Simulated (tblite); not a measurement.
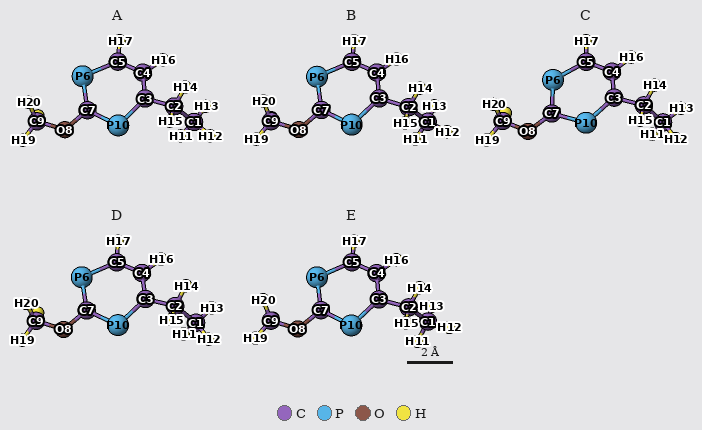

5 geometries from one relaxation of C7H10OP2, in shuffled order. A ball-and-stick model, seen at a tilt.

Theory: GFN2-xTB geometry optimisation, gas phase in tblite. 

**Put them in the order of the run, from the start to the converged end.**

C, D, A, B, E. They are steps 0, 10, 27, 38, 78, at +106.5 kJ/mol, +12.2 kJ/mol, +6.30 kJ/mol, +2.45 kJ/mol relative to the last. The largest move after the best rigid fit is that of an H atom, 0.84 Å. By element the largest moves are H 0.84 Å, C 0.21 Å, O 0.20 Å, P 0.18 Å. Some distances before and after: C–H 1.141 → 1.092 Å, C–C 1.487 → 1.529 Å, C–H 1.123 → 1.089 Å, C–C 1.369 → 1.387 Å. Among the angles between lasting bonds that change: P–C–P 111.9° → 131.4°, C–P–C 116.3° → 101.7°, O–C–P 121.4° → 108.2°. Groups turn about C–C by about 40°. Over 78 geometry steps the energy falls by 106.5 kJ/mol.

Timing: the GFN2-xTB geometry optimisation behind this (20 atoms in its input) took 0.61 s of wall time on one thread of Arm Neoverse V2, with a peak memory of 0.18 GiB. The host was shared with other jobs, which can slow a run.
